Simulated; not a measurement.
WH$_{7}$: several calculations on one system

### Relaxation

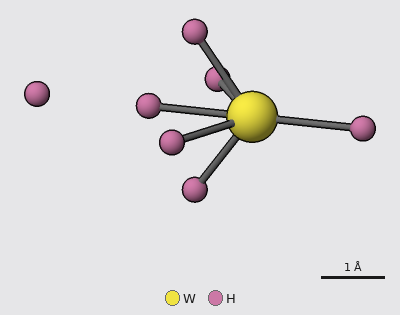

Starting structure of WH7 (multiplicity 2). Style: ball-and-stick. Shown at a tilt.

The run was meant to prepare an end point of a later path (reaction) calculation, from a guessed geometry; whether the relaxed structure still is that end point isn't judged here.

Level of theory: UKS PBE0-D4/def2-SVP.

Input
```yaml
crystal:
  periodic: [false, false, false]
  atoms:
    - { symbol: W, position_ang: [0.0, 0.0, -0.512375] }
    - { symbol: H, position_ang: [-1.0e-06, 0.0, 1.20857] }
    - { symbol: H, position_ang: [1.372919, 0.0, 0.442777] }
    - { symbol: H, position_ang: [0.0, 1.372919, 0.442777] }
    - { symbol: H, position_ang: [-1.372919, 0.0, 0.442777] }
    - { symbol: H, position_ang: [0.0, -1.372919, 0.442777] }
    - { symbol: H, position_ang: [0.0, 0.0, -2.354983] }
    - { symbol: H, position_ang: [0.0, 0.0, 3.067678] }
magnetization:
  spin_polarized: true
  initial_magnetization: 1
basis:
  gaussian: { orbitals: def2-SVP }
hamiltonian:
  xc: pbe0
  dispersion: d4
relax:
  f_tol: 0.03
  max_steps: 50
output:
  orbitals: {}
```

Command:
```bash
dft run input.yaml --threads 1 --pin off --max-ram 2048MiB --backend cpu --events-out ev --progress --plain --runs-dir out
```

**Where does the relaxation end?**

H8 moves most after the best rigid fit: 1.38 Å. Largest moves by element: H 1.38 Å, W 0.39 Å. Near-neighbour distances that change, for instance: W1–H8 3.580 → 1.979 Å, H2–H8 1.859 → 0.832 Å, W1–H2 1.721 → 1.966 Å, W1–H7 1.843 → 1.757 Å. New bonds form, among them: H2–H8 (1.86 → 0.83 Å), W1–H8 (3.58 → 1.98 Å). Among the angles between lasting bonds that change: H3–W1–H4 71.0° → 106.0°, H2–W1–H3 55.2° → 76.2°, H4–W1–H7 124.8° → 105.6°. The energy falls by 3.538 eV in 24 accepted moves (29 points after the start). Largest force component: 0.048 eV/Å at the start, 0.014 eV/Å at the end. The line search rejected the trial steps at points 7, 14, 23, 26, 28 of the run, counted from 0.

The structure at the end:

```xyz
8

W     0.1688    0.0000   -0.1584
H    -0.3036    0.0000    1.7505
H     1.6848    0.0000    0.6361
H    -0.5543    1.4732    0.2234
H    -1.3174    0.0000    0.6240
H    -0.5543   -1.4732    0.2234
H     0.3484    0.0000   -1.9065
H     0.5277    0.0000    1.7876
```

After the run, drawn alike:

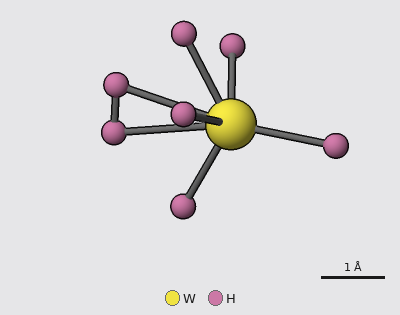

### Relaxation

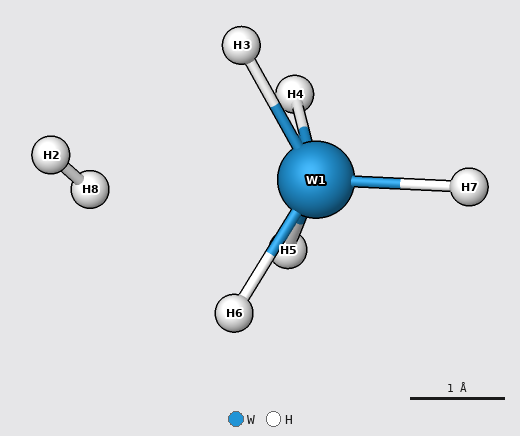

WH7 (multiplicity 2), before the relaxation. Style: ball-and-stick. Shown at a tilt.

The run was meant to prepare an end point of a later path (reaction) calculation, from a guessed geometry; whether the relaxed structure still is that end point isn't judged here.

Computed with UKS PBE0-D4/def2-SVP.

Input file:
```yaml
crystal:
  periodic: [false, false, false]
  atoms:
    - { symbol: W, position_ang: [0.122109, -0.12027, -0.423948] }
    - { symbol: H, position_ang: [0.444465, -0.193984, 2.471143] }
    - { symbol: H, position_ang: [1.562933, 0.465388, 0.252706] }
    - { symbol: H, position_ang: [-0.174236, 1.378527, 0.250991] }
    - { symbol: H, position_ang: [-1.353541, 0.204814, 0.290477] }
    - { symbol: H, position_ang: [-0.494531, -1.532143, 0.280936] }
    - { symbol: H, position_ang: [0.106411, -0.132967, -2.144742] }
    - { symbol: H, position_ang: [-0.213609, -0.069365, 2.202437] }
magnetization:
  spin_polarized: true
  initial_magnetization: 1
basis:
  gaussian: { orbitals: def2-SVP }
hamiltonian:
  xc: pbe0
  dispersion: d4
relax:
  f_tol: 0.03
  max_steps: 50
```

Launched with:
```bash
dft run input.yaml --threads 1 --pin off --max-ram 2048MiB --backend cpu --events-out ev --progress --plain --runs-dir out
```

Question: What does the optimiser find from here?

Answer: H2 moves most after the best rigid fit: 0.82 Å. By element the largest moves are H 0.82 Å, W 0.22 Å. Some distances before and after: W1–H2 2.914 → 1.969 Å, W1–H8 2.648 → 1.969 Å, H2–H8 0.722 → 0.826 Å, W1–H7 1.721 → 1.764 Å. New bonds form, among them: W1–H2 (2.91 → 1.97 Å), W1–H8 (2.65 → 1.97 Å). Bond angles that change, for instance: H4–W1–H7 114.1° → 116.3°. After 14 geometry steps the energy has fallen by 9.13 kcal/mol. Largest force component: 1.7 eV/Å at the start, 0.024 eV/Å at the end.

The structure at the end:

```xyz
8

W     0.1078   -0.1148   -0.2010
H     0.4268    0.1454    1.7248
H     1.5557    0.4310    0.4952
H    -0.1776    1.3962    0.4550
H    -1.3793    0.2788    0.4534
H    -0.5451   -1.5203    0.4899
H     0.1899   -0.1994   -1.9610
H    -0.1783   -0.4169    1.7237
```

After the run, drawn alike:

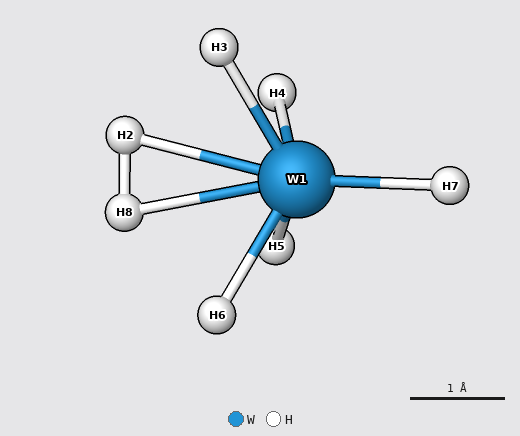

Limits of the set-up: the start holds two separate molecules, 2.2 Å apart at their closest, whose relative position is a soft coordinate.

### Path

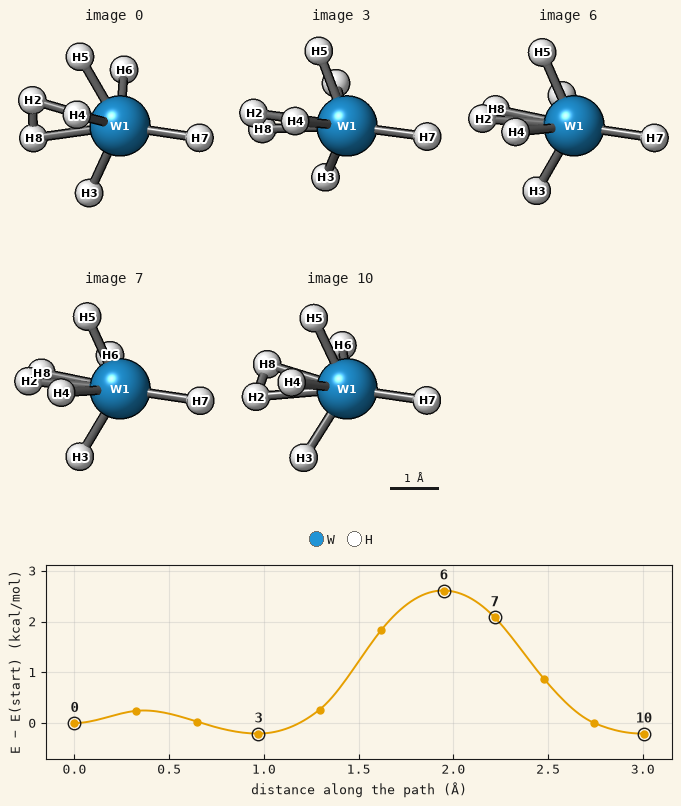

A search for the minimum-energy path of WH$_{7}$ (multiplicity 2) by the nudged elastic band. Images are numbered from 0 (start) to 10 (end). A ball-and-stick model, seen at a tilt.

Computed with UKS PBE0-D4/def2-SVP. Settings: 9 movable images; climbing image; force threshold 0.05 eV/Å; iteration limit 53; starting path through a guess of the saddle point.

> Describe the mechanism and the energy profile.

Relative to the start the highest point is image 6 at +2.61 kcal/mol and the end lies at −0.21 kcal/mol, but the profile dips to −0.21 kcal/mol at image 3 on the way, so the process runs in steps. The path has more than one stage, and so few images may leave a stage unresolved. No bond forms or breaks between the ends. The band converged in 25 iterations. The largest component of the band force went from 8.5 to 0.03 eV/Å. The climbing image converged on the top of the path. Its vibrational analysis gives one imaginary mode (398i cm⁻¹), as a transition state must have.

Cost: 13 min on 1 thread of Arm Neoverse V2, with other jobs on the host, peak memory 0.15 GiB.
